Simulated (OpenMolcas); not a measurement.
**doublet [CH2I2]+ at 6 levels**

We compute a comparison of 6 runs (UHF/STO-3G, UHF/3-21G, UHF/def2-SVP, UBLYP/def2-SVP, UPBE/def2-SVP, UPBE0/def2-SVP) of doublet [CH2I2]+. 

The calculation is run with OpenMolcas 26.06.

## (1) The system as given

[CH2I2]+: 5 atoms, total charge +1, spin state doublet. As SMILES of the parent species, `ICI`. The shape is that of a PBE0-D4/def2-TZVP optimisation. That shape belongs to the parent species and isn't relaxed for this state.

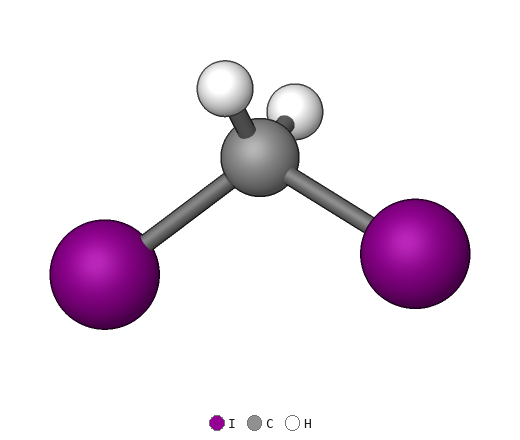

The structure, seen from a chosen angle (iodine purple, carbon grey, hydrogen white).

## (2) A single-point energy at UHF/STO-3G (run 1)

Contents of input.xyz:

```xyz
5

I     -0.649400    -0.998600     1.624400
C     -0.133200     0.090700    -0.122200
I      1.923900     0.045000    -0.642100
H     -0.403500     1.126400     0.047700
H     -0.688000    -0.337100    -0.949100
```

Contents of job.inp:

```
&GATEWAY
BasLib = $CurrDir
Coord = input.xyz
Basis = STO-3G
Group = NoSym
&SEWARD
&SCF
UHF
Charge = 1
Spin = 2
Thresholds = 1e-10 1e-07 1e-07 1e-05
PrOrbitals = 0
```

The basis set STO-3G is read from a file made from the Basis Set Exchange's data (not shown).

Launch:

```
$ export MOLCAS_MEM=1860
$ pymolcas job.inp > job.log
```

What it wrote:

```text
--- Start Module: gateway ---
[...]
--- Stop Module: gateway /rc=_RC_ALL_IS_WELL_ ---
--- Start Module: seward ---
[...]
      Basis functions           61
--- Stop Module: seward /rc=_RC_ALL_IS_WELL_ ---
[...]
--- Start Module: scf ---
[...]
       Convergence after  23 Iterations
[...]
::    Total SCF energy                             -13739.6791051487
[...]
      Total spin, S                                     0.5083363190
[...]
      Total electronic charge=  113.000000
      Total            charge=    1.000000
[...]
      Dipole Moment (debye):
      Origin of the operator (angstrom)=    0.5938   -0.4448    0.4566
                   X= -1.3234E+00               Y=  9.7406E-01               Z= -1.0525E+00           Total=  1.9514E+00
      Center of Charge (angstrom)
[...]
--- Stop Module: scf /rc=_RC_ALL_IS_WELL_ ---
[...]
```

Run time: 3.6 s. Hardware: 1 thread of Arm Neoverse V1, shared host; peak memory 0.4 GiB.

## (3) A single-point energy at UHF/3-21G (run 2)

Contents of job.inp:

```
&gateway
  baslib = $CurrDir
  coord
  5
  angstrom
  I       -0.649400      -0.998600       1.624400
  C       -0.133200       0.090700      -0.122200
  I        1.923900       0.045000      -0.642100
  H       -0.403500       1.126400       0.047700
  H       -0.688000      -0.337100      -0.949100
  basis = 3-21G
  group = NoSym

&seward

&scf
  uhf
  charge = 1
  spin = 2
  thresholds = 1e-10 1e-07 1e-07 1e-05
  prorbitals = 1 1
```

The basis set 3-21G is read from a file made from the Basis Set Exchange's data (not shown).

Launch:

```
$ export MOLCAS_MEM=1860
$ pymolcas job.inp > job.log
```

What it wrote:

```text
--- Start Module: gateway ---
[...]
--- Stop Module: gateway /rc=_RC_ALL_IS_WELL_ ---
--- Start Module: seward ---
[...]
      Basis functions           75
--- Stop Module: seward /rc=_RC_ALL_IS_WELL_ ---
[...]
--- Start Module: scf ---
[...]
       Convergence after  27 Iterations
[...]
::    Total SCF energy                             -13813.0811628385
[...]
      Total spin, S                                     0.5143959639
[...]
      Total electronic charge=  113.000000
      Total            charge=    1.000000
[...]
      Dipole Moment (debye):
      Origin of the operator (angstrom)=    0.5938   -0.4448    0.4566
                   X= -1.2243E+00               Y=  9.0172E-01               Z= -9.7450E-01           Total=  1.8060E+00
      Center of Charge (angstrom)
[...]
--- Stop Module: scf /rc=_RC_ALL_IS_WELL_ ---
[...]
```

Wall time 6.9 s (1 thread of Arm Neoverse V1, shared host); peak memory 0.43 GiB.

Runs 3 to 5 aren't shown in full; the table further down has their settings and results.

## (4) The energy at UPBE0/def2-SVP (core potential) (run 6)

Contents of job.input:

```
* CH2I2 Kohn-Sham DFT

&GATEWAY
 BasLib=$CurrDir
 Coord
 5
 angstrom
 I       -0.649400      -0.998600       1.624400
 C       -0.133200       0.090700      -0.122200
 I        1.923900       0.045000      -0.642100
 H       -0.403500       1.126400       0.047700
 H       -0.688000      -0.337100      -0.949100
 Basis=def2-SVP
 Group=NoSym

&SEWARD
 GridInput
 Grid=UltraFine
 End of Grid

&SCF
 UHF
 Charge=1
 Spin=2
 KSDFT=PBE0
 Thresholds=1e-10 1e-07 1e-07 1e-05
 PrOrbitals=1 1
```

The basis set def2-SVP is read from a file made from the Basis Set Exchange's data (not shown).

Launch:

```
$ export MOLCAS_MEM=1860
$ pymolcas job.input > job.log
```

What it wrote:

```text
--- Start Module: gateway ---
[...]
--- Stop Module: gateway /rc=_RC_ALL_IS_WELL_ ---
--- Start Module: seward ---
[...]
      Basis functions           76
--- Stop Module: seward /rc=_RC_ALL_IS_WELL_ ---
[...]
--- Start Module: scf ---
[...]
       Convergence after  23 Iterations
[...]
::    Total KS-DFT energy                            -634.3004202929
[...]
      Total spin, S                                     0.5029398184
[...]
      Total electronic charge=   57.000000
      Total            charge=    1.000000
[...]
      Dipole Moment (debye):
      Origin of the operator (angstrom)=    0.5938   -0.4448    0.4566
                   X= -1.0657E+00               Y=  7.8503E-01               Z= -8.4843E-01           Total=  1.5722E+00
      Center of Charge (angstrom)
[...]
--- Stop Module: scf /rc=_RC_ALL_IS_WELL_ ---
[...]
```

Run time: 33 s. Hardware: 1 thread of Arm Neoverse V1, shared host; peak memory 0.43 GiB.

## (5) All runs side by side

```csv
run,level,integration grid,energy (Eh),HOMO energy (eV),LUMO energy (eV),⟨S²⟩,wall time
1,UHF/STO-3G,–,-13739.679105,-12.45,-7.10,0.767,3.6 s
2,UHF/3-21G,–,-13813.081163,-14.22,-8.59,0.779,6.9 s
3,UHF/def2-SVP (core potential),–,-631.952137,-14.34,-8.49,0.795,8.1 s
4,UBLYP/def2-SVP (core potential),UltraFine,-634.200431,-11.71,-11.57,0.751,35 s
5,UPBE/def2-SVP (core potential),UltraFine,-634.255006,-11.95,-11.94,0.752,36 s
6,UPBE0/def2-SVP (core potential),UltraFine,-634.300420,-13.16,-11.41,0.756,33 s
```

## (6) Outcome

```
                                 quantity          value
                      run 6: total energy  -634.30042 Eh
run 6: HOMO energy (highest over α and β)      -13.16 eV
 run 6: LUMO energy (lowest over α and β)      -11.41 eV
                              run 6: ⟨S²⟩          0.756
```

Totals of different functionals can't be ranked against each other. Some runs of one species differ in core potentials or relativity; totals across that change don't compare. In run 1 the basis is minimal, so the values are rough. In runs 1, 2 relativity is left out where basis or elements ask for it. All runs together took 2 min, the longest 36 s.
